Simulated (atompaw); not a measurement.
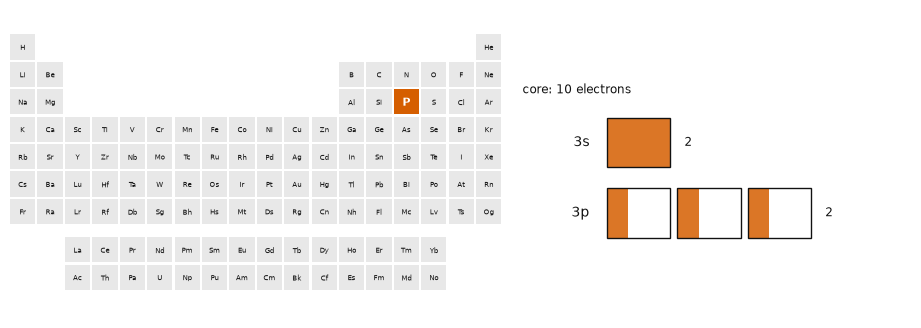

Fig. 1: Left, the place of phosphorus in the periodic table; right, the valence shells of the reference configuration: a box for each of the 2l + 1 orbitals, shaded by the share of the shell that is filled, with the electron count at the right.

## Run report: P, pseudopotential generation

System: phosphorus (P, Z = 15), core [Ne], reference valence 3s2 3p2 (an ion of charge +1), valence charge 5.
Method: PAW (atompaw) potential, PBEsol, non-relativistic, made with atompaw 4.2.0.5.

## Input
```
P 15
GGA-PBESOL loggrid 1500 logderivrange -4 5 226
3 3 0 0 0 0
3 1 2
0 0 0
c
c
v
c
v
2
1.55 1.35 1.50 0.85
y
0.1
n
y
2.8
n
y
-0.15
n
custom rrkj vanderbiltortho sinc
3 0 vpsmatchnc
1.25
1.25
1.55
1.55
1.55
```

The lines that ask for output files, and the closing END, are left off the end of the input.

Hardware: 1 CPU thread, shared host.

Launched with:
```bash
atompaw < P.input > P.log
```

## Output
```
 Completed calculations for P (AE)

 Exchange-correlation type: GGA, Perdew-Burke-Ernzerhof modified (PBEsol)

 Radial integration grid is logarithmic
 r0 =   5.3031253E-04 h =   7.9546880E-03   n =      1500 rmax =   8.0000000E+01

 Non-relativistic calculation

 AEatom converged in  21 iterations
   nz     =  15.00
   delta  =       5.730284399191E-17

 All Electron Orbital energies:
  n  l      occupancy      energy
  1  0      2.0000000E+00 -1.5322762E+02
  2  0      2.0000000E+00 -1.3469606E+01
  3  0      2.0000000E+00 -1.7012492E+00
  2  1      6.0000000E+00 -9.9213772E+00
  3  1      2.0000000E+00 -1.0431209E+00

 Total energy
   Total                    :     -680.20982431854179

 ---
 Completed calculations for P (SC)

 Exchange-correlation type: GGA, Perdew-Burke-Ernzerhof modified (PBEsol)

 Radial integration grid is logarithmic
 r0 =   5.3031253E-04 h =   7.9546880E-03   n =      1500 rmax =   8.0000000E+01

 Non-relativistic calculation

 SCatom converged in   1 iterations
   nz     =  15.00
   delta  =       1.155589201576E-17

 Valence Electron Orbital energies:
  n  l      occupancy      energy
   3  0      2.0000000E+00 -1.7012492E+00
   3  1      2.0000000E+00 -1.0431209E+00

 Total energy
   Total                    :     -680.20982431809352
   Valence                  :      -53.07938196420806

 PAW parameters:
       lmax =            2
         rc =    1.5591216668406103
        irc =         1005
   rc_shape =    1.3510551530700683
    rc_vloc =    1.5102767012112630
    rc_core =   0.85153373538791477
   Vloc: VPS match (norm-conservation) with l= 3;e=   0.0000E+00
   Projector type: RRKJ pseudization + Vanderbilt ortho.
   Sinc^2 compensation charge shape zeroed at   1.3511E+00

 Number of basis functions     5
 No.   n  nodes  l      Energy         Cp coeff         Occ
  1    3    2    0   -0.1701249E+01  0.2224886E+03  0.2000000E+01
  2  999    3    0    0.1000000E+00  0.5277107E+02  0.0000000E+00
  3    3    1    1   -0.1043121E+01  0.4009410E+02  0.2000000E+01
  4  999    2    1    0.2800000E+01  0.1776468E+01  0.0000000E+00
  5  999    0    2   -0.1500000E+00 -0.1478632E+02  0.0000000E+00

 Eigenvalues of overlap operator (in the basis of projectors):
    1        2.48641730E-01
    2        1.75170179E+00
    3        9.80133230E+01
    4        1.29784137E+02
    5        5.41816024E+03

 Orbital leakage outside PAW augmentation regions
   orb  is_core?  %out_of_sphere
   1 0    T           0.00
   2 0    T           0.10
   3 0    F          62.09
   2 1    T           0.18
   3 1    F          73.81

 Summary of PAW energies
   Total valence energy     :    -53.07938182895391
   Smooth energy            :      9.53293258720039
   One center               :    -62.61231441615429
   Smooth kinetic           :      4.32234699494486
   Vloc energy              :     -0.29510297877553
   Smooth exch-corr         :     -9.62076753938852
   One-center xc            :    -34.46777767582138
```

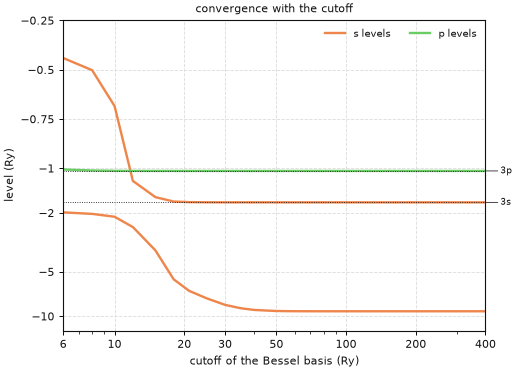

Fig. 2: The pseudo-atom Hamiltonian at the reference potential is diagonalised in spherical Bessel functions (20 bohr box) up to the cutoff. Curves: the lowest levels of each channel that holds a bound state. Dotted lines: the all-electron valence levels.

- Ghost states: ghost state below the valence levels: s at -126.1 eV. A ghost is a state of the pseudo-atom that lies below a valence level of its channel, or is bound in a channel without one, and matches no all-electron valence level; bound levels above the valence ones can be real empty states. In Ry: s -9.27.
- Onset of the ghost: the lowest s curve lies clearly below the lowest valence level of its channel already at the lowest cutoff, 6 Ry, and ends at -9.27 Ry.
- All-electron valence levels: 3s: -1.70 Ry; 3p: -1.04 Ry.

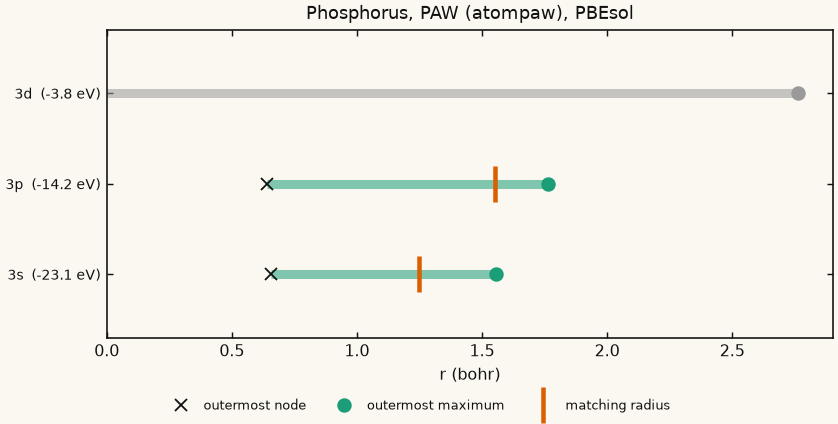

Fig. 3: Outer shells of the all-electron reference atom: each bar runs from the outermost node (or the nucleus) to the outermost maximum of u(r); the tick is the radius chosen for the pseudo-wave. Shells without a tick have no pseudo-wave of their own. Levels, nodes and maxima are from ld1.x, non-relativistic.

- Radii against the shells: 3s: 1.25 bohr, between node and maximum; 3p: 1.55 bohr, between node and maximum.

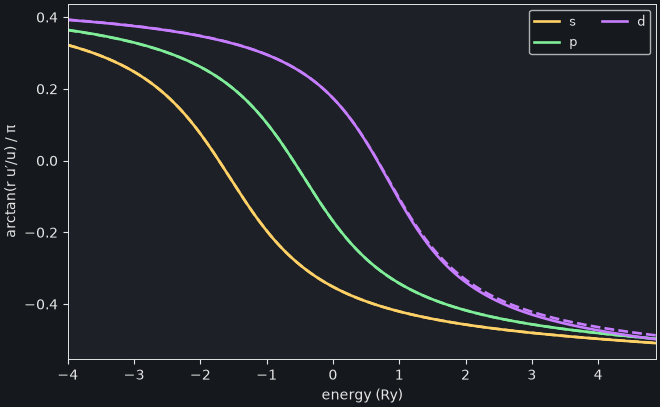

Fig. 4: Unwrapped phase arctan(r u′/u) in units of π against energy, all-electron (solid) and pseudo (dashed); the pseudo phase is matched to the all-electron one at the reference energy. Here u = r R(r).

- Poles, where the radial function vanishes at the test radius: s: all-electron at 4.2 Ry, pseudo at 4.2 Ry; p: all-electron at no energy in the range, pseudo at no energy in the range; d: all-electron at no energy in the range, pseudo at no energy in the range.
- Range over which the phases agree within 0.05 rad: s: over the whole range drawn; p: over the whole range drawn; d: over the whole range drawn.
- Ghost states: the plot shows none: the two phases stay within 0.04 rad of each other in all channels drawn. The separate test gives: ghost state below the valence levels: s at -126.1 eV. The bound ghosts lie below the range of the plot.

## Key numbers

- outcome: generated, with a ghost state
- cutoffs needed: 25 Ry and 40 Ry (the cutoffs, on a coarse ladder, from which the occupation-weighted sum of valence levels, in a spherical-Bessel basis at the reference potential, stays within 10 and 1 mRy of its value at 400 Ry); ghost states and empty shells don't enter this sum
- ghost test: ghost state below the valence levels: s at -126.1 eV (spherical-Bessel basis up to 400 Ry, 20 bohr box)
- lowest eigenvalue of the overlap operator S in a Bessel basis (separate test): 0.65 (s channel)
- overlap eigenvalues printed by atompaw (projector basis): 0.249, 1.75, 98, 130, 5.42e+03
- share of each valence orbital outside the PAW sphere: 3s 62 %, 3p 74 %
- range over which the phases arctan(r u′/u) at the test radius agree within 0.05 rad (a looser test near the poles than one of phase shifts): s: over the whole range computed; p: over the whole range computed; d: over the whole range computed
- valence energy, all-electron and PAW: −53.0794 and −53.0794 Ry
- wall time: 0.61 s

## Remarks

The potential has a bound ghost state, so it can't be used as it stands.
